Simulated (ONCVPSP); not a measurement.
# I: generating and testing an ONCV potential

Do these settings give a usable potential? It is generated, then checked for transferability, scattering, ghosts and hardness.

Method: ONCVPSP 4.0.1.1 (patched build), PBE, scalar-relativistic.

### 1 Starting point

Typed settings, in words:

```
element                 : iodine (I, Z = 53)
type                    : optimised norm-conserving Vanderbilt (ONCV)
frozen core             : [Ar] 3d10
valence charge          : 25
reference configuration : 4s2 4p6 4d10 5s2 5p5
partial waves           : 4s+5s: rc 1.20 bohr, ncon 4, nbas 7, qcut 7.7 1/bohr, 2 projectors; 4p+5p: rc 1.45 bohr, ncon 4, nbas 7, qcut 9.5 1/bohr, 2 projectors; 4d: rc 1.50 bohr, ncon 4, nbas 8, qcut 12.4 1/bohr, 1 projector
local potential         : polynomial inside 0.80 bohr (lpopt 5, dvloc0 -1 Ha)
core correction         : Teter function, fcfact 4.25, rcfact 1.4
```

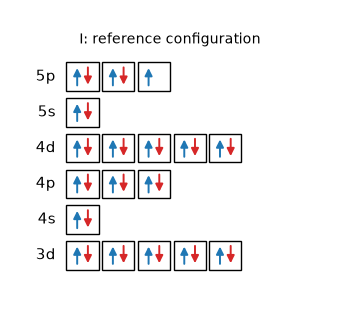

The outer shells as boxes. The arrows follow Hund's rule for the drawing; the calculation itself is spin-unpolarised.

An earlier all-electron run gives the scale for the radii.

All-electron outer shells of the reference configuration (PBE, scalar-relativistic, ld1.x):

| shell | level (eV) | outermost node (bohr) | outermost maximum (bohr) |
| --- | --- | --- | --- |
| 3p | -859.35 | 0.13 | 0.28 |
| 3d | -605.97 | – | 0.23 |
| 4s | -180.60 | 0.37 | 0.68 |
| 4p | -127.57 | 0.37 | 0.72 |
| 4d | -50.28 | 0.35 | 0.78 |
| 5s | -17.41 | 0.88 | 1.70 |
| 5p | -7.09 | 0.96 | 2.02 |

### 2 Generating the potential

I.dat

```
# ATOM AND REFERENCE CONFIGURATION
# atsym  z   nc   nv     iexc    psfile
  I 53.00    6    5        4      upf
#
#   n    l    f
    1    0    2.00
    2    0    2.00
    2    1    6.00
    3    0    2.00
    3    1    6.00
    3    2   10.00
    4    0    2.00
    4    1    6.00
    4    2   10.00
    5    0    2.00
    5    1    5.00
#
# PSEUDOPOTENTIAL AND OPTIMIZATION
# lmax
    2
#
#   l,   rc,      ep,       ncon, nbas, qcut
    0    1.20    0.00    4    7    7.70
    1    1.45    0.00    4    7    9.50
    2    1.50    0.00    4    8   12.40
#
# LOCAL POTENTIAL
# lloc, lpopt,  rc(5),   dvloc0
    4    5    0.80   -1.00
#
# VANDERBILT-KLEINMAN-BYLANDER PROJECTORs
# l, nproj, debl
    0    2    2.30
    1    2    2.00
    2    1    1.70
#
# MODEL CORE CHARGE
# icmod, fcfact, rcfact
    3    4.25    1.40
#
# LOG DERIVATIVE ANALYSIS
# epsh1, epsh2, depsh
   -8.00    5.00    0.04
#
# OUTPUT GRID
# rlmax, drl
    6.00    0.01
#
# TEST CONFIGURATIONS
# ncnf
    4
# nvcnf
#   n    l    f
    5
    4    0    2.00
    4    1    6.00
    4    2   10.00
    5    0    2.00
    5    1    4.00
#
    5
    4    0    2.00
    4    1    6.00
    4    2   10.00
    5    0    2.00
    5    1    3.00
#
    5
    4    0    2.00
    4    1    6.00
    4    2   10.00
    5    0    2.00
    5    1    2.00
#
    5
    4    0    2.00
    4    1    5.00
    4    2   10.00
    5    0    2.00
    5    1    5.00
#
```

Run with:

```
$ oncvpsp.x < I.dat > I.out
```

The output, I.out (without the consistency checks and plot data):

```text
ONCVPSP  (Optimized Norm-Conservinng Vanderbilt PSeudopotential)
scalar-relativistic version 4.0.1.1, modified

#   n    l    f        energy (Ha)
    1    0    2.00    -1.2121791E+03
    2    0    2.00    -1.8728461E+02
    2    1    6.00    -1.6808982E+02
    3    0    2.00    -3.7799889E+01
    3    1    6.00    -3.1580509E+01
    3    2   10.00    -2.2268858E+01
    4    0    2.00    -6.6367360E+00
    4    1    6.00    -4.6880850E+00
    4    2   10.00    -1.8477097E+00
    5    0    2.00    -6.3971309E-01
    5    1    5.00    -2.6040395E-01

Reference configufation results
  iterations    24
  all-electron total energy (Ha)   -7.11639687D+03

Begin loop to  construct optimized pseudo wave functions
and semi-local pseudopoentials for all angular momenta

Calculating optimized projector #   1

 for l=   0

    Fraction of norm inside rc  0.954090
    Optimizing pswf for qcut=   7.70 a_B^-1,  ecut=  29.68 Ha
    Residual kinetic energy error=  1.78D-03 Ha

    Energy error per electron        Cutoff
         Ha          eV             Ha
         0.01000     0.27211       23.08
         0.00100     0.02721       42.88
         0.00010     0.00272       86.12
         0.00001     0.00027      124.57

Calculating optimized projector #   2

 for l=   0

    Fraction of norm inside rc  0.093797
    Optimizing pswf for qcut=   7.70 a_B^-1,  ecut=  29.68 Ha
    Residual kinetic energy error=  2.40D-03 Ha

    Energy error per electron        Cutoff
         Ha          eV             Ha
         0.01000     0.27211       23.05
         0.00100     0.02721       36.07
         0.00010     0.00272      101.16
         0.00001     0.00027      120.97

Calculating optimized projector #   1

 for l=   1

    Fraction of norm inside rc  0.978279
    Optimizing pswf for qcut=   9.50 a_B^-1,  ecut=  45.13 Ha
    Residual kinetic energy error=  4.17D-07 Ha

    Energy error per electron        Cutoff
         Ha          eV             Ha
         0.01000     0.27211       24.81
         0.00100     0.02721       30.66
         0.00010     0.00272       35.86
         0.00001     0.00027       40.00

Calculating optimized projector #   2

 for l=   1

    Fraction of norm inside rc  0.098074
    Optimizing pswf for qcut=   9.50 a_B^-1,  ecut=  45.13 Ha
    Residual kinetic energy error=  1.02D-06 Ha

    Energy error per electron        Cutoff
         Ha          eV             Ha
         0.01000     0.27211       19.72
         0.00100     0.02721       25.87
         0.00010     0.00272       30.70
         0.00001     0.00027       34.65

Calculating optimized projector #   1

 for l=   2

    Fraction of norm inside rc  0.929901
    Optimizing pswf for qcut=  12.39 a_B^-1,  ecut=  76.72 Ha
    Residual kinetic energy error=  1.14D-08 Ha

    Energy error per electron        Cutoff
         Ha          eV             Ha
         0.01000     0.27211       40.00
         0.00100     0.02721       48.93
         0.00010     0.00272       56.44
         0.00001     0.00027       62.63

Construct Vanderbilt / Kleinmman-Bylander projectors

B matrix Hermiticity error, ll=   0
   1   2    1.5485E-03

  Orthonormal projector coefficients  2.6807E+01  5.0823E+00

B matrix Hermiticity error, ll=   1
   1   2    8.0121E-04

  Orthonormal projector coefficients  1.5901E+01  2.1246E+00

Model core correction analysis
  based on d2Exc/dn_idn_j

d2excae - all-electron derivatives

   -3.723195D-02   -3.432348D-02   -2.767557D-02   -3.248256D-03
   -1.914531D-03
   -3.432358D-02   -3.269597D-02   -2.760402D-02   -3.672836D-03
   -1.972173D-03
   -2.767572D-02   -2.760410D-02   -2.607376D-02   -6.343777D-03
   -3.166504D-03
   -3.248217D-03   -3.672740D-03   -6.343568D-03   -2.411258D-02
   -1.946481D-02
   -1.914546D-03   -1.972163D-03   -3.166443D-03   -1.946472D-02
   -2.014097D-02

d2excps - pseudofunction derivatives with no core correction

   -4.971739D-02   -3.837704D-02   -2.820157D-02   -5.409666D-03
   -2.505102D-03
   -3.837842D-02   -3.620736D-02   -2.960418D-02   -4.364309D-03
   -2.404311D-03
   -2.820181D-02   -2.960426D-02   -2.824397D-02   -6.318326D-03
   -3.290932D-03
   -5.410535D-03   -4.364242D-03   -6.318119D-03   -2.441237D-02
   -1.953133D-02
   -2.505295D-03   -2.404319D-03   -3.290873D-03   -1.953124D-02
   -2.017782D-02

rms 2nd derivative error    3.005735E-03

rmatch, rhocmatch    0.4869   63.3261

Teter function model core charge with specified parameters

d2excps - pseudofunction derivatives with core correction

   -3.259130D-02   -3.077362D-02   -2.530232D-02   -3.001295D-03
   -1.741474D-03
   -3.077359D-02   -3.094712D-02   -2.722759D-02   -3.394482D-03
   -1.892517D-03
   -2.530229D-02   -2.722759D-02   -2.712037D-02   -5.960349D-03
   -3.052848D-03
   -3.001234D-03   -3.394381D-03   -5.960138D-03   -2.406971D-02
   -1.943491D-02
   -1.741471D-03   -1.892502D-03   -3.052787D-03   -1.943482D-02
   -2.012983D-02

rms 2nd derivative error    1.588905E-03

Pseudoatom total energy -298.739623

Diagnostic tests using Vanderbilt-Kleinman-Bylander pseudopotentials
  1 or more projectors used as specified by nproj input data

   l    rcore       rmatch      e in        delta e   norm test  slope test

   0   1.2015068   1.2379872  -6.6367360   0.0000071   1.0003196   1.0002974
   0   1.2015068   1.2379872  -0.6397131   0.0000243   1.0000944   1.0000775

   1   1.4549954   1.4991723  -4.6880850   0.0000080   1.0002941   1.0002757
   1   1.4549954   1.4991723  -0.2604040   0.0000117   1.0000570   1.0000415

   2   1.5081673   1.5539585  -1.8477097  -0.0000052   0.9999905   1.0000060

 Testing for bound ghosts
   n   l    E NL Schr. Eq   E Basis Diag.   E Cutoff

   1   0       -6.636729       -6.636722    132.10
   2   0       -0.639689       -0.586075    132.10

   2   1       -4.688077       -4.688070    106.49
   3   1       -0.260392       -0.214230    106.49

   3   2       -1.847715       -1.847705    114.30

 Testing for highly-localized positive-energy ghosts
       l    <radius>/rc     E Basis Diag.   E Cutoff

       0        0.406647        5.418739    132.10  WARNING - GHOST(+)

Test configuration 0

   n   l     f        eae           eps        diff
   1   0  2.0000-1212.17912322
   2   0  2.0000 -187.28460533
   2   1  6.0000 -168.08982013
   3   0  2.0000  -37.79988861
   3   1  6.0000  -31.58050856
   3   2 10.0000  -22.26885795
   4   0  2.0000   -6.63673599   -6.63672885    7.14D-06
   4   1  6.0000   -4.68808496   -4.68807692    8.04D-06
   4   2 10.0000   -1.84770970   -1.84771492   -5.22D-06
   5   0  2.0000   -0.63971309   -0.63968876    2.43D-05
   5   1  5.0000   -0.26040395   -0.26039229    1.17D-05

    Total energies and differences
      AE_ref= -7.11639687D+03  AE_tst= -7.11639687D+03  dif=  0.00D+00
      PS_ref= -2.98739623D+02  PS_tst= -2.98739623D+02  dif= -6.59D-12
      PSP excitation error=  6.59D-12

Test configuration 1

   n   l     f        eae           eps        diff
   1   0  2.0000-1212.53510118
   2   0  2.0000 -187.63889398
   2   1  6.0000 -168.44431142
   3   0  2.0000  -38.15327342
   3   1  6.0000  -31.93391085
   3   2 10.0000  -22.62227744
   4   0  2.0000   -6.98832530   -6.98854126   -2.16D-04
   4   1  6.0000   -5.03946913   -5.03957406   -1.05D-04
   4   2 10.0000   -2.19812760   -2.19810727    2.03D-05
   5   0  2.0000   -0.96468162   -0.96466391    1.77D-05
   5   1  4.0000   -0.56407253   -0.56405943    1.31D-05

    Total energies and differences
      AE_ref= -7.11639687D+03  AE_tst= -7.11598780D+03  dif=  4.09D-01
      PS_ref= -2.98739623D+02  PS_tst= -2.98330453D+02  dif=  4.09D-01
      PSP excitation error= -1.02D-04

Test configuration 2

   n   l     f        eae           eps        diff
   1   0  2.0000-1212.94163381
   2   0  2.0000 -188.04228087
   2   1  6.0000 -168.84806038
   3   0  2.0000  -38.55495309
   3   1  6.0000  -32.33562081
   3   2 10.0000  -23.02402976
   4   0  2.0000   -7.38650069   -7.38721708   -7.16D-04
   4   1  6.0000   -5.43720523   -5.43755085   -3.46D-04
   4   2 10.0000   -2.59398567   -2.59391677    6.89D-05
   5   0  2.0000   -1.32312434   -1.32314045   -1.61D-05
   5   1  3.0000   -0.89966770   -0.89966367    4.03D-06

    Total energies and differences
      AE_ref= -7.11639687D+03  AE_tst= -7.11525846D+03  dif=  1.14D+00
      PS_ref= -2.98739623D+02  PS_tst= -2.97600918D+02  dif=  1.14D+00
      PSP excitation error= -2.92D-04

Test configuration 3

   n   l     f        eae           eps        diff
   1   0  2.0000-1213.39139915
   2   0  2.0000 -188.48727061
   2   1  6.0000 -169.29358926
   3   0  2.0000  -38.99731861
   3   1  6.0000  -32.77803069
   3   2 10.0000  -23.46651357
   4   0  2.0000   -7.82340321   -7.82495098   -1.55D-03
   4   1  6.0000   -5.87338758   -5.87412936   -7.42D-04
   4   2 10.0000   -3.02725608   -3.02712101    1.35D-04
   5   0  2.0000   -1.70752607   -1.70762152   -9.55D-05
   5   1  2.0000   -1.26029889   -1.26032623   -2.73D-05

    Total energies and differences
      AE_ref= -7.11639687D+03  AE_tst= -7.11418064D+03  dif=  2.22D+00
      PS_ref= -2.98739623D+02  PS_tst= -2.96522796D+02  dif=  2.22D+00
      PSP excitation error= -5.99D-04

Test configuration 4

   n   l     f        eae           eps        diff
   1   0  2.0000-1213.03623028
   2   0  2.0000 -188.09032461
   2   1  6.0000 -168.90088679
   3   0  2.0000  -38.57989037
   3   1  6.0000  -32.36097404
   3   2 10.0000  -23.04998501
   4   0  2.0000   -7.32099283   -7.33458040   -1.36D-02
   4   1  5.0000   -5.35576184   -5.36383348   -8.07D-03
   4   2 10.0000   -2.47756806   -2.47671049    8.58D-04
   5   0  2.0000   -1.04758899   -1.04815951   -5.71D-04
   5   1  5.0000   -0.61829643   -0.61845414   -1.58D-04

    Total energies and differences
      AE_ref= -7.11639687D+03  AE_tst= -7.11138430D+03  dif=  5.01D+00
      PS_ref= -2.98739623D+02  PS_tst= -2.93719761D+02  dif=  5.02D+00
      PSP excitation error= -7.29D-03
```

Wall time 4.8 s (1 thread of Neoverse-N1, shared host).

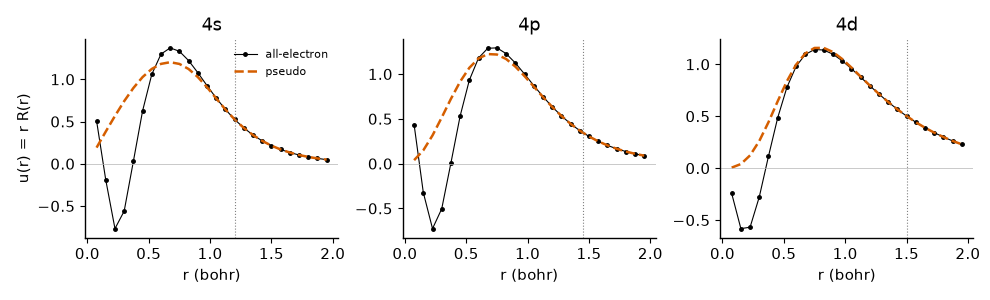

Bound waves of the atom and their pseudo partners (4s, 4p, 4d), with the matching radii dotted. The curves join 26 sampled radii, too few to resolve the innermost nodes.

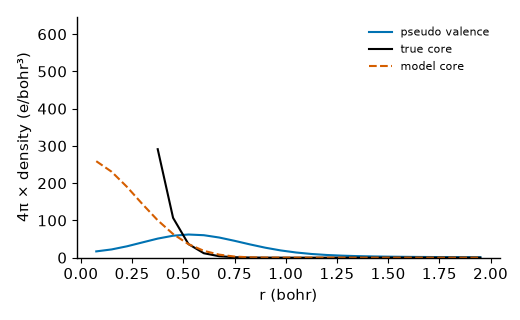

Valence density, true core and model core. The true core is left out near the nucleus, where the program caps it.

### 3 The configuration tests of the same run

Excitation and ionisation energies from 4s2 4p6 4d10 5s2 5p5, with the error of the potential.

```csv
valence configuration,charge,ΔE all-electron (eV),error AE − PS (meV)
4s2 4p6 4d10 5s2 5p4,+1,11.131,-2.8
4s2 4p6 4d10 5s2 5p3,+2,30.978,-7.9
4s2 4p6 4d10 5s2 5p2,+3,60.307,-16
4s2 4p5 4d10 5s2 5p5,+1,136.399,-198
```

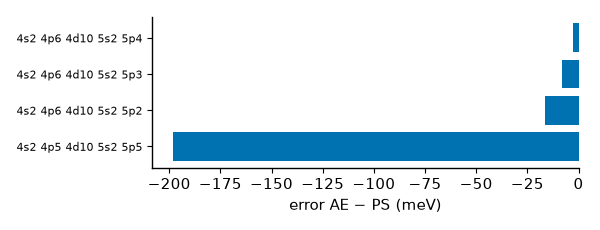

Error of the potential in each test configuration.

### 4 Does it scatter like the atom?

Taken from the files of the generation run. The phase is arctan(r·R′/R) of the radial function R, unwrapped, with energies in Ha. A pole is an energy at which the radial function vanishes at the test radius. The pseudo phase is shifted by a multiple of π to meet the all-electron one at the reference energy. Levels narrower than the energy grid can be missing from the poles. The last column is the largest difference on the grid between −0.5 and +0.5 Ha.

```tsv
channel	radius (bohr)	reference (Ha)	poles AE	poles PS	window around the reference with phases within 0.05 rad (Ha)	largest difference near zero (rad)
s	1.22	-0.64	-5.82	-5.82	below 4.3	0.001
p	1.47	-0.26	-4.39	-4.39	the whole range	0.000
d	1.53	-1.85	-1.35	-1.35	the whole range	0.002
```

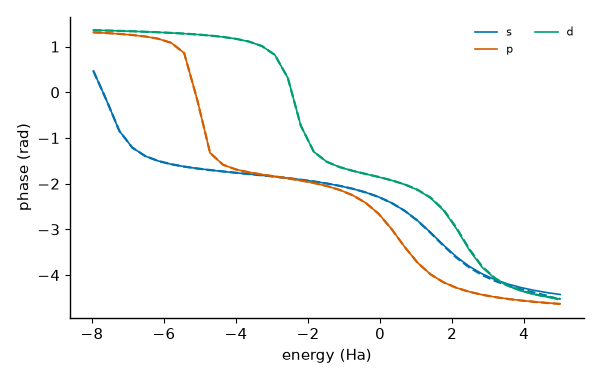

All-electron (solid) and pseudo (dashed) phases against energy.

### 5 Plane-wave cutoff and ghosts

Read off the output, the cutoffs (Ha) at which the residual kinetic energy of the hardest occupied pseudo-wave falls to 1 and 0.1 mHa per electron: 49 Ha and 101 Ha.

The program's own ghost test: no bound ghost flagged; GHOST(+) flagged for s at 147.5 eV.

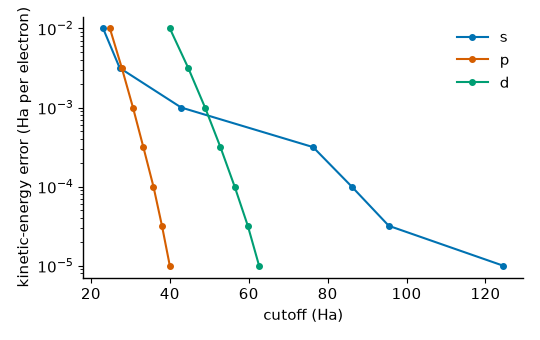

Convergence profile of the first projector's wave in each channel.

### 6 What came out

```
                                                quantity                               value
  cutoffs for 1 and 0.1 mHa per electron, occupied waves                    49 Ha and 101 Ha
                                            bound ghosts                          none found
                                          GHOST(+) flags                         s at 147 eV
                            largest test error (AE − PS)  -198 meV, for 4s2 4p5 4d10 5s2 5p5
largest phase difference near zero energy, channels read                           0.002 rad
 rms error of d²Exc/dn², without and with the model core                   3.01 and 1.59 mHa
```

The worst unpolarised test, 4s2 4p5 4d10 5s2 5p5, is off by 198 meV on 136.4 eV; by total energies transferability rates as fair for so large an energy. That test lies far up in energy; among those under 40 eV, nearer to bonding, the largest error is 7.9 meV. The potential is hard: the looser tolerance needs 49 Ha. It is free of bound ghosts as far as tested. Near zero energy the phases of the channels with partial waves agree within 0.002 rad. The program also flags highly localised states, GHOST(+) (s). These are tests on the free atom; a crystal test is still owed.
